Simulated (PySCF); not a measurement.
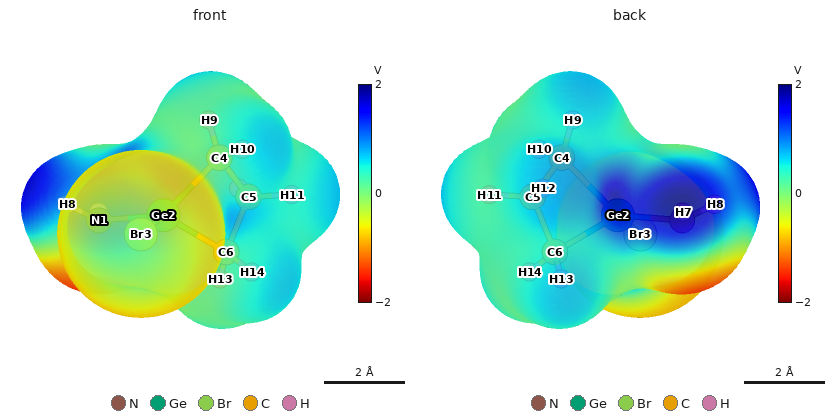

The picture shows: C3H8BrGeN (SMILES [NH2][Ge]1([Br])[CH2]C[CH2]1). The molecular electrostatic potential painted on the density surface at 0.002 e/bohr³, seen from the front and from behind; red is negative and blue positive.

Geometry: GFN2-xTB.

All numbers below come from wB97X-D/def2-SVPD, SCF density, gas phase in PySCF 2.14.0.

```xyz
14

N     2.3742    0.3558   -0.2397
Ge    0.7436    0.3571    0.5912
Br    1.2460    1.2867    2.6484
C    -0.6149   -1.1626    0.5353
C    -1.3445   -0.4092   -0.5873
C    -0.8301    1.0367   -0.4726
H     2.4161   -0.0514   -1.1613
H     3.1877    0.0721    0.2877
H    -0.3142   -2.1751    0.2787
H    -1.2059   -1.2028    1.4482
H    -2.4281   -0.4744   -0.4930
H    -1.0648   -0.8247   -1.5560
H    -0.6696    1.5329   -1.4260
H    -1.4961    1.6583    0.1244
```

Where is the surface potential most negative and most positive?

Answer. The most negative region (about −1.4 V) lies over N1, the most positive (about +1.8 V) over H7. N1 is a likely acceptor of a hydrogen bond.

What dipole moment does the calculation give?

Answer. Its dipole moment is 2.84 D.

Time and hardware: the TDDFT wB97X-D/def2-SVPD run behind this (14 atoms in its input) took 2.7 min on one thread of Intel Xeon at 2.5 GHz, with a peak memory of 0.95 GiB. The host was shared with other jobs, which can slow a run.
